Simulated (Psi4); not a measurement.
# C3H2F4 (2,3,3,3-tetrafluoropropene): a chain of runs

Aim: a geometry optimisation (singlet C3H2F4, PBE/def2-SVPD), then the energy (doublet [C3H2F4]+, UPBE/def2-SVPD), then a geometry optimisation (doublet [C3H2F4]+, UPBE/def2-SVPD), then a single-point energy (doublet [C3H2F4]−, UPBE/def2-SVPD), then a geometry optimisation (doublet [C3H2F4]−, UPBE/def2-SVPD) of C3H2F4. 

The calculation is run with Psi4 1.11.

## Step 1: Starting point

C3H2F4: 9 atoms, total charge 0, spin state singlet. As SMILES, `C=C(F)C(F)(F)F`. Geometry: relaxed at PBE0-D4/def2-TZVP. The run starts from this shape.

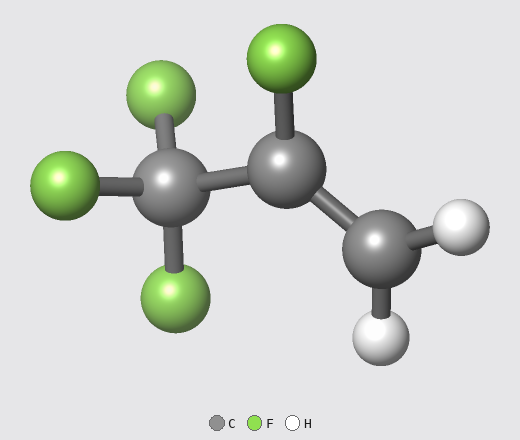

Viewed from a chosen angle; carbon grey, fluorine green, hydrogen white.

## Step 2: A geometry optimisation at PBE/def2-SVPD (density fitting) (run 1)

File calc.in:

```
memory 1.6 GB

molecule {
  0 1
  C      0.141300    -0.942200     1.073600
  C     -0.034700    -0.525700    -0.161700
  F     -0.225800    -1.353100    -1.186000
  C     -0.050500     0.909300    -0.615200
  F     -1.218900     1.216800    -1.184200
  F      0.143300     1.739700     0.407600
  F      0.905600     1.134000    -1.519800
  H      0.136100    -1.999400     1.302000
  H      0.292200    -0.225700     1.866800
  symmetry c1
}

set basis def2-SVPD

e, wfn = optimize("pbe", return_wfn=True)
```

On the command line:

```sh
$ psi4 -n 1 calc.in calc.out
```

calc.out:

```text
[...]
  Running in c1 symmetry.
[...]
  Nuclear repulsion =  334.196036309598981
[...]
  Multiplicity = 1
[...]
  Nalpha       = 28
  Nbeta        = 28
[...]
    Number of basis functions: 168
[...]
   @DF-RKS iter   1:  -513.71662681526789    1.58553e-01   4.67600e-03 DIIS/ADIIS
[...]
   @DF-RKS iter   8:  -514.00536335040681   -4.66116e-12   5.66527e-09 DIIS
[...]
  @DF-RKS Final Energy:  -514.00536335040681
   => Energetics <=
    Nuclear Repulsion Energy =            329.7736239340592306
    One-Electron Energy =               -1366.0924171400756677
    Two-Electron Energy =                 580.4614304878055009
    DFT Exchange-Correlation Energy =     -58.1480006321959024
    Empirical Dispersion Energy =           0.0000000000000000
    VV10 Nonlocal Energy =                  0.0000000000000000
    Total Energy =                       -514.0053633504068102
[...]
 Multipole Moments:
 ------------------------------------------------------------------------------------
     Multipole            Electronic (a.u.)      Nuclear  (a.u.)        Total (a.u.)
 ------------------------------------------------------------------------------------
 L = 1.  Multiply by 2.5417464519 to convert [e a0] to [Debye]
 Dipole X            :         -0.5792613            0.6792414            0.0999801
 Dipole Y            :          3.5735891           -4.0029258           -0.4293366
 Dipole Z            :         -4.5916021            5.3368573            0.7452552
 Magnitude           :                                                    0.8658702
[...]
  -Total Gradient:
     Atom            X                  Y                   Z
    ------   -----------------  -----------------  -----------------
       1       -0.000023820713     0.000177346177    -0.000178959191
       2       -0.000004055972    -0.000141398869     0.000016834301
       3        0.000022411870     0.000052568179     0.000109895042
       4        0.000032124508    -0.000027697957     0.000100125088
       5       -0.000199558306    -0.000121660852    -0.000088389411
       6        0.000012218590    -0.000094841124     0.000108729933
       7        0.000138531999    -0.000137722399    -0.000133450987
       8        0.000010638037     0.000004256048     0.000072841498
       9        0.000004713896     0.000028576068     0.000015819995
[...]
    Final optimized geometry and variables:
    Molecular point group: c1
    Full point group: C1
    Geometry (in Angstrom), charge = 0, multiplicity = 1:
    C            0.200916237268    -1.337081907893     1.616523716132
    C            0.021755594262    -0.910293671888     0.364025493514
    F           -0.172655255125    -1.749662020055    -0.672334593385
    C            0.005851205849     0.534746683128    -0.095025575521
    F           -1.179774457936     0.848677508533    -0.674979967368
    F            0.201473042512     1.377987916868     0.943452296416
    F            0.977440900409     0.764961251911    -1.013431223353
    H            0.195110750942    -2.409475159045     1.845214022585
    H            0.354832036693    -0.610690460218     2.421428829122
    Psi4 run time: 0:00:42.16
[...]
```

Standard output:

```text
Optimizer: Optimization complete!
```

Wall time 43 s (1 thread of Intel Xeon 6975P-C (Granite Rapids), shared host); peak memory 1.3 GiB.

The path in brief:

```
step  energy from the first frame kept (eV)  largest force (eV/Å)
   0                                 0.0000                1.0380
   1                                -0.0608                0.3461
   2                                -0.0622                0.0990
   3                                -0.0624                0.0130
```

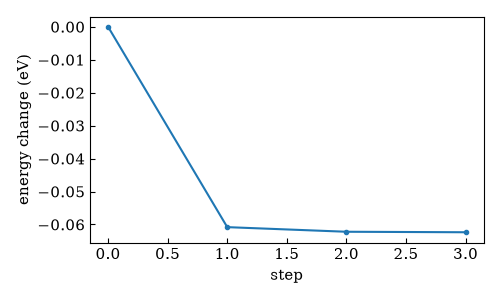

Energy along the run.

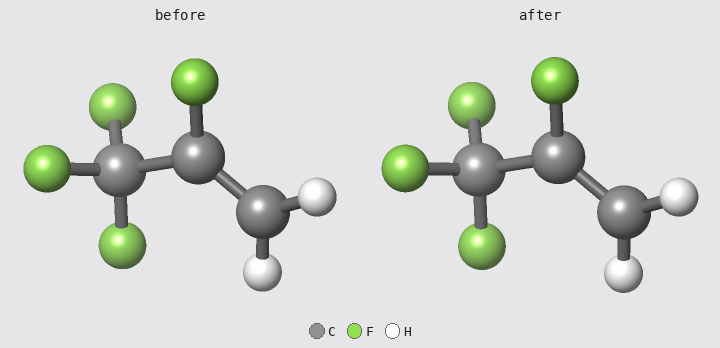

Before and after, at one scale.

After the run. Bond lengths: C1–C2 1.335 Å, C2–F3 1.348 Å, C2–C4 1.516 Å, C4–F5 1.357 Å, C4–F6 1.352 Å, C4–F7 1.357 Å, C1–H8 1.097 Å, C1–H9 1.095 Å. Some angles: C1–C2–F3 122.8°, C1–C2–C4 126.2°, F3–C2–C4 111.1°, C2–C4–F5 111.0°, C2–C4–F6 111.1°, C2–C4–F7 111.0°, F5–C4–F6 108.1°, F5–C4–F7 107.3°, F6–C4–F7 108.1°, C2–C1–H8 120.5°.

## Step 3: The doublet cation: the energy at UPBE/def2-SVPD (density fitting) (run 2)

File c3h2f4.py:

```python
import psi4

psi4.set_memory('1600 MB')
psi4.set_num_threads(1)
psi4.core.set_output_file('psi4.out', False)

m = psi4.geometry("""
1 2
C      0.27335077    -1.81298246     2.07011938
C     -0.06521256    -1.00647002    -0.29675881
F     -0.43259610    -2.59264566    -2.25519538
C     -0.09526865     1.72426171    -1.16423948
F     -2.33577519     2.31750532    -2.26019370
F      0.27440335     3.31775625     0.79819953
F      1.74077035     2.15930312    -2.89977529
H      0.26238091    -3.83951152     2.50228274
H      0.56420986    -0.44030052     3.59117128
units bohr
symmetry c1
""")

psi4.set_options(dict(basis='def2-SVPD', reference='uks'))

e_tot = psi4.energy('PBE')
print(f'total energy {e_tot:.8f} hartree = {e_tot * 27.211386:.5f} eV')
```

On the command line:

```sh
$ python c3h2f4.py
```

psi4.out:

```text
[...]
  Running in c1 symmetry.
[...]
  Nuclear repulsion =  329.773626781640246
[...]
  Multiplicity = 2
[...]
  Nalpha       = 28
  Nbeta        = 27
[...]
    Number of basis functions: 168
[...]
   @DF-UKS iter   1:  -513.44649728445245    2.92132e-01   3.61388e-03 ADIIS/DIIS
[...]
   @DF-UKS iter  11:  -513.60191779572858   -1.23877e-07   5.99196e-07 DIIS
[...]
   @S^2 Observed:                7.517048510E-01
[...]
    Orbital Energies [Eh]
    ---------------------
    Alpha Occupied:
       1A    -24.613524     2A    -24.531428     3A    -24.529866
       4A    -24.529854     5A    -10.387500     6A    -10.342559
       7A    -10.260465     8A     -1.432032     9A     -1.413076
      10A     -1.331255    11A     -1.327362    12A     -1.051129
      13A     -0.915524    14A     -0.828171    15A     -0.793292
      16A     -0.765163    17A     -0.761903    18A     -0.737184
      19A     -0.722849    20A     -0.682563    21A     -0.656112
      22A     -0.624283    23A     -0.623829    24A     -0.599140
      25A     -0.588757    26A     -0.583002    27A     -0.578021
      28A     -0.567070
    Alpha Virtual:
[...]
  @DF-UKS Final Energy:  -513.60191779572858
   => Energetics <=
    Nuclear Repulsion Energy =            329.7736267816402460
    One-Electron Energy =               -1352.6694507101260569
    Two-Electron Energy =                 567.0830877532764589
    DFT Exchange-Correlation Energy =     -57.7891816205192441
    Empirical Dispersion Energy =           0.0000000000000000
    VV10 Nonlocal Energy =                  0.0000000000000000
    Total Energy =                       -513.6019177957285820
[...]
 Multipole Moments:
 ------------------------------------------------------------------------------------
     Multipole            Electronic (a.u.)      Nuclear  (a.u.)        Total (a.u.)
 ------------------------------------------------------------------------------------
 L = 1.  Multiply by 2.5417464519 to convert [e a0] to [Debye]
 Dipole X            :         -0.4477373            0.6792411            0.2315039
 Dipole Y            :          1.9775033           -4.0029254           -2.0254221
 Dipole Z            :         -3.3546109            5.3368581            1.9822472
 Magnitude           :                                                    2.8434543
[...]
```

On the terminal:

```text
total energy -513.60191780 hartree = -13975.82004 eV
```

It took 16 s on 1 thread of Intel Xeon 6975P-C (Granite Rapids), shared host; peak memory 1.2 GiB.

## Step 4: The doublet cation: a geometry optimisation at UPBE/def2-SVPD (density fitting) (run 3)

File job.py:

```python
import psi4

psi4.set_memory(1600000000)
psi4.set_num_threads(1)
psi4.core.set_output_file('c3h2f4.out', False)

molecule = psi4.geometry("""
1 2
C      0.144651    -0.959389     1.095460
C     -0.034509    -0.532601    -0.157038
F     -0.228920    -1.371969    -1.193398
C     -0.050414     0.912440    -0.616089
F     -1.236039     1.226371    -1.196043
F      0.145208     1.755681     0.422389
F      0.921176     1.142654    -1.534495
H      0.138846    -2.031782     1.324151
H      0.298567    -0.232997     1.900366
symmetry c1
""")

psi4.set_options({
    'reference': 'uks',
    'geom_maxiter': 50,
})

E = psi4.optimize('pbe/def2-SVPD', molecule=molecule)
print(f'total energy {E:.8f} hartree = {E * 27.211386:.5f} eV')
molecule.save_xyz_file('final.xyz', False)
for k, v in sorted(psi4.core.scalar_variables().items()):
    print(f'{k:45s} {v:18.10f}')
```

On the command line:

```sh
$ python job.py
```

c3h2f4.out (excerpt; [...] marks lines left out):

```text
[...]
  Running in c1 symmetry.
[...]
  Nuclear repulsion =  329.773626611864529
[...]
  Multiplicity = 2
[...]
  Nalpha       = 28
  Nbeta        = 27
[...]
    Number of basis functions: 168
[...]
   @DF-UKS iter   1:  -513.44649724211206    2.92132e-01   3.61388e-03 DIIS/ADIIS
[...]
   @DF-UKS iter   8:  -513.61482324315170   -2.04636e-12   6.25689e-09 DIIS
[...]
   @S^2 Observed:                7.519471597E-01
[...]
  @DF-UKS Final Energy:  -513.61482324315170
   => Energetics <=
    Nuclear Repulsion Energy =            330.2101789379969432
    One-Electron Energy =               -1353.4540632774865117
    Two-Electron Energy =                 567.4303230724818832
    DFT Exchange-Correlation Energy =     -57.8012619761439836
    Empirical Dispersion Energy =           0.0000000000000000
    VV10 Nonlocal Energy =                  0.0000000000000000
    Total Energy =                       -513.6148232431517044
[...]
 Multipole Moments:
[...]
  -Total Gradient:
     Atom            X                  Y                   Z
    ------   -----------------  -----------------  -----------------
       1        0.000002384883     0.000105389262    -0.000019137104
       2        0.000036736729     0.000018946576     0.000224518858
       3       -0.000027597470    -0.000125217502    -0.000153603332
       4        0.000006076340     0.000076631580     0.000069485311
       5        0.000028082588     0.000004295731     0.000013607283
       6       -0.000009692739    -0.000017704259    -0.000058754759
       7       -0.000015177487     0.000006926354     0.000020315806
       8        0.000007611541     0.000024070270     0.000045092333
       9        0.000010051393    -0.000076448636     0.000079405495
[...]
    Final optimized geometry and variables:
    Molecular point group: c1
[...]
```

On the terminal:

```text
Some dependencies such as QCElemental have not yet finished migration to pydantic v2. If issues are encountered please downgrade pydantic or upgrade QCElemental as appropriate
	Unable to completely converge to displaced geometry.
	RMS(dx):  1.435e-06 	Max(dx):  5.213e-06 	RMS(dq):  6.380e-06
	Previous geometry is closer to target in internal coordinates, so using that one.

	Best geometry has RMS(Delta(q)) = 6.30e-06

	Previous geometry is closer to target in internal coordinates, so using that one.

	Best geometry has RMS(Delta(q)) = 7.39e-06

	Unable to completely converge to displaced geometry.
	RMS(dx):  1.183e-06 	Max(dx):  4.562e-06 	RMS(dq):  1.747e-06
	Previous geometry is closer to target in internal coordinates, so using that one.

	Best geometry has RMS(Delta(q)) = 1.57e-06

	Previous geometry is closer to target in internal coordinates, so using that one.

	Best geometry has RMS(Delta(q)) = 9.82e-07

Optimizer: Optimization complete!
total energy -513.61482324 hartree = -13976.17121 eV
CURRENT ENERGY                                   -513.6148232432
CURRENT REFERENCE ENERGY                         -513.6148232432
DD SOLVATION ENERGY                                 0.0000000000
DFT FUNCTIONAL TOTAL ENERGY                      -513.6148232432
DFT TOTAL ENERGY                                 -513.6148232432
DFT VV10 ENERGY                                     0.0000000000
DFT XC ENERGY                                     -57.8012619761
GRID ELECTRONS ALPHA                               28.0000004220
GRID ELECTRONS BETA                                27.0000028123
GRID ELECTRONS TOTAL                               55.0000032343
NUCLEAR REPULSION ENERGY                          330.2101789380
ONE-ELECTRON ENERGY                             -1353.4540632775
OPTIMIZATION ITERATIONS                             5.0000000000
PCM POLARIZATION ENERGY                             0.0000000000
PE ENERGY                                           0.0000000000
SCF ITERATION ENERGY                             -513.6148232432
SCF ITERATIONS                                      8.0000000000
SCF TOTAL ENERGY                                 -513.6148232432
TWO-ELECTRON ENERGY                               567.4303230725
XC GRID RADIAL POINTS                              75.0000000000
XC GRID SPHERICAL POINTS                          302.0000000000
XC GRID TOTAL POINTS                           194663.0000000000
```

Run time: 89 s. Hardware: 1 thread of Intel Xeon 6975P-C (Granite Rapids), shared host; peak memory 1.3 GiB.

Step by step:

```
step  energy from the first frame kept (eV)  largest force (eV/Å)
   0                                 0.0000                5.6583
   1                                -0.3183                1.6514
   2                                -0.3491                0.1896
   3                                -0.3510                0.0603
   4                                -0.3512                0.0117
```

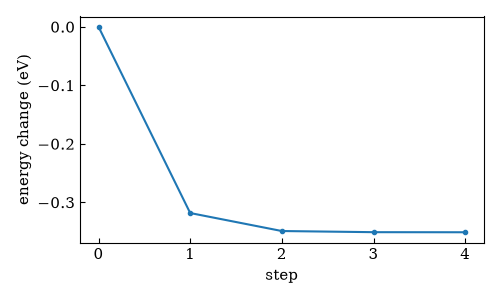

Energy along the run.

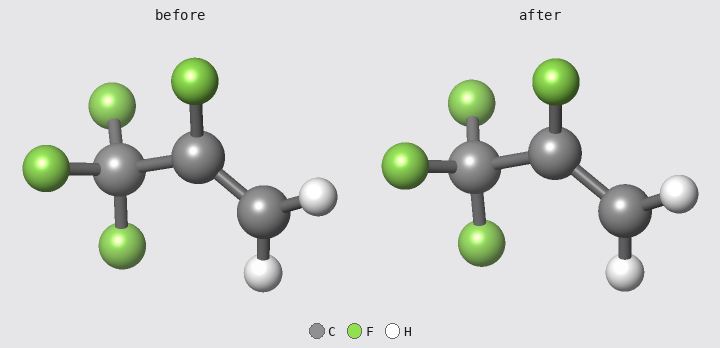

Before and after, at one scale.

After the run. Bond lengths: C1–C2 1.421 Å, C2–F3 1.283 Å, C2–C4 1.553 Å, C4–F5 1.334 Å, C4–F6 1.334 Å, C4–F7 1.334 Å, C1–H8 1.104 Å, C1–H9 1.102 Å. Some angles: C1–C2–F3 119.0°, C1–C2–C4 125.9°, F3–C2–C4 115.1°, C2–C4–F5 107.8°, C2–C4–F6 108.9°, C2–C4–F7 107.8°, F5–C4–F6 110.7°, F5–C4–F7 110.9°, F6–C4–F7 110.7°, C2–C1–H8 119.5°.

(Continued in part 2 of 2.)
